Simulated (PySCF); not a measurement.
**V⁺: atomic calculation**

System: V⁺, configuration 1s2 2s2 2p6 3s2 3p6 3d4, multiplicity 5.
Method: unrestricted M06-2X, aug-cc-pwCVTZ-DK, spin-free X2C-1e, Gaussian nucleus (PySCF).

### The input
```python
from pyscf import gto, scf, dft, mp, cc
import basis_set_exchange as bse
mol = gto.M(atom="V 0 0 0", charge=1, spin=4, symmetry="D2h",
            basis=gto.basis.parse(bse.get_basis("aug-cc-pwCVTZ-DK", elements=["V"], fmt="nwchem")),
            nucmod="G")
mf = dft.UKS(mol, xc="M062X").sfx2c1e()
mf.irrep_nelec = {'Ag': (4, 3), 'B1g': (1, 0), 'B2g': (1, 0), 'B3g': (1, 0), 'B1u': (2, 2), 'B2u': (2, 2), 'B3u': (2, 2)}
mf.kernel()
```

The script is an equivalent of what the driver set up; the driver started from orbitals of its own, so the log can be shorter than this script's would be, and it computed the properties (radii, ⟨L²⟩, response) afterwards. It held the occupations shell by shell, which the script's counts by irreducible representation don't always enforce.

### Log (extracts)
```
damping factor = 0
level_shift factor = 0
DIIS = <class 'pyscf.scf.diis.CDIIS'>
diis_start_cycle = 1
diis_space = 10
diis_damp = 0
SCF conv_tol = 1e-09
SCF conv_tol_grad = None
number electrons alpha = 13  beta = 9
XC functionals = M062X
    Y. Zhao and D. G. Truhlar.,  Theor. Chem. Acc. 120, 215 (2008)
    Y. Zhao and D. G. Truhlar.,  Theor. Chem. Acc. 120, 215 (2008)
cycle= 1 E= -948.927367059713  delta_E= -0.0102  |g|= 0.0302  |ddm|= 0.922
cycle= 2 E= -948.927545591574  delta_E= -0.000179  |g|= 0.00542  |ddm|= 0.0738
cycle= 3 E= -948.927623216946  delta_E= -7.76e-05  |g|= 0.00343  |ddm|= 0.0181
cycle= 4 E= -948.927689019721  delta_E= -6.58e-05  |g|= 0.00323  |ddm|= 0.0208
cycle= 5 E= -948.927734771907  delta_E= -4.58e-05  |g|= 0.00293  |ddm|= 0.0128
cycle= 6 E= -948.927929610521  delta_E= -0.000195  |g|= 0.00285  |ddm|= 0.0662
cycle= 7 E= -948.928159138338  delta_E= -0.00023  |g|= 0.00316  |ddm|= 0.122
cycle= 8 E= -948.928141251918  delta_E= 1.79e-05  |g|= 0.00242  |ddm|= 0.0376
cycle= 9 E= -948.92820667424  delta_E= -6.54e-05  |g|= 0.0035  |ddm|= 0.111
cycle= 10 E= -948.928208732452  delta_E= -2.06e-06  |g|= 0.00251  |ddm|= 0.00865
cycle= 11 E= -948.928210674137  delta_E= -1.94e-06  |g|= 0.000534  |ddm|= 0.0142
cycle= 12 E= -948.928210762791  delta_E= -8.87e-08  |g|= 9.36e-05  |ddm|= 0.00292
cycle= 13 E= -948.928210765513  delta_E= -2.72e-09  |g|= 1.06e-05  |ddm|= 0.000683
cycle= 14 E= -948.928210765597  delta_E= -8.41e-11  |g|= 7.74e-06  |ddm|= 0.000174
converged SCF energy = -948.928210765597  <S^2> = 6.0006271  2S+1 = 5.0002508
```

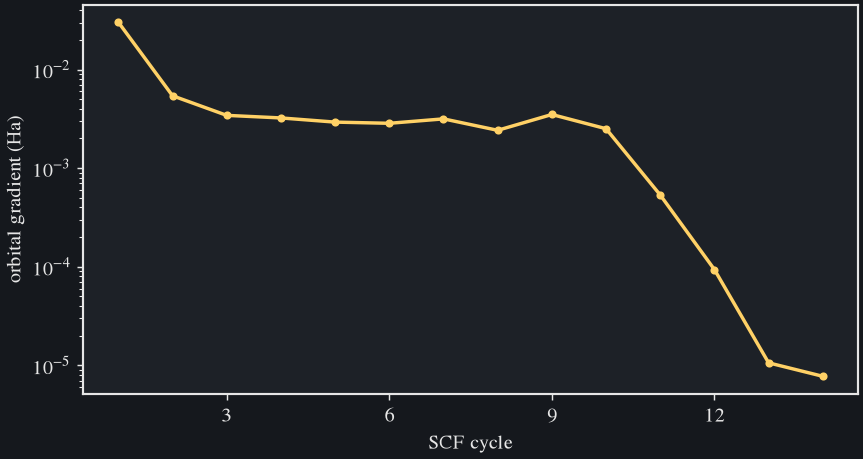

Figure 1. Convergence: orbital gradient against the SCF cycle. The residual falls almost steadily, with no more than small rises or pauses. It goes from 0.030 to 7.7×10⁻⁶ in 14 steps.

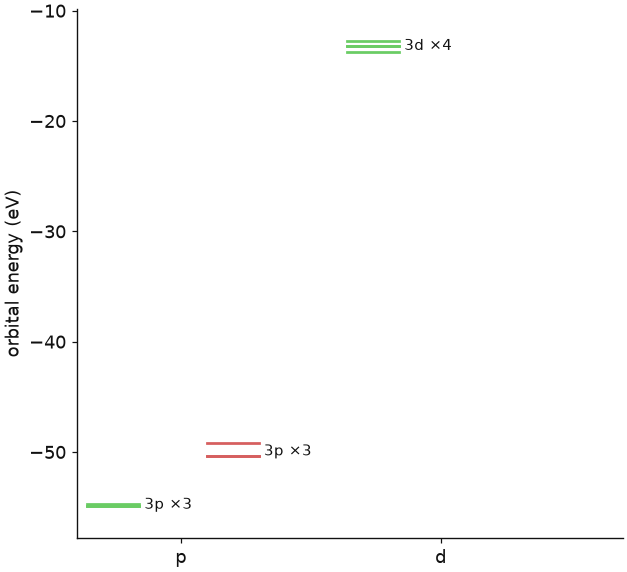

Figure 2. Orbital energies of the mean field, from the top down to −54.9 eV, by angular momentum, α spin at the left of each column and β at the right; ×n counts the orbitals under one label. The highest filled orbital is 3d α at −12.8 eV, the lowest empty one s α at −7.33 eV.

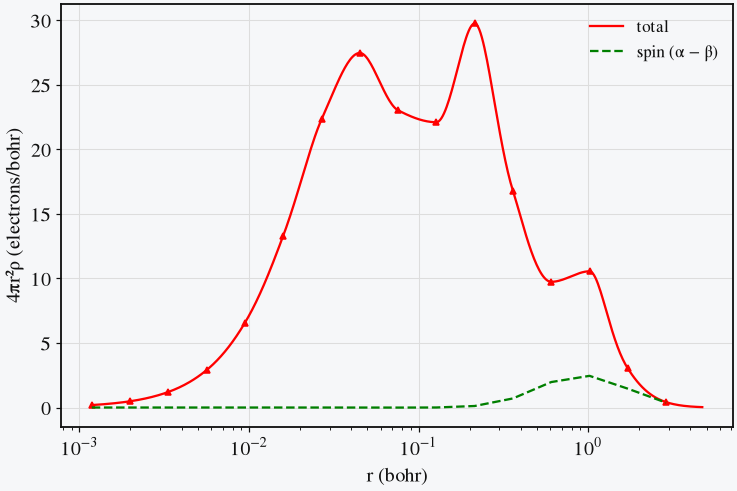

Figure 3. Spherically averaged radial density 4πr²ρ of the mean field and its spin part; markers are the stored points, which are sparse, and the line is a monotone interpolation between them. The largest stored value is 29.7 electrons/bohr at r = 0.21 bohr. Root-mean-square radii of the shells: 1s 0.0768, 2p 0.303, 2s 0.334, 3s 1.03, 3p 1.13, 3d 1.72 bohr.

### Key numbers

- outcome: converged
- total energy: −948.928211 hartree
- ⟨S²⟩: 6.001
- ⟨L²⟩: 6.35
- SCF iterations: 14
- hardware: 1 CPU thread, shared host
- CPU time: 14 s (integrals apart)
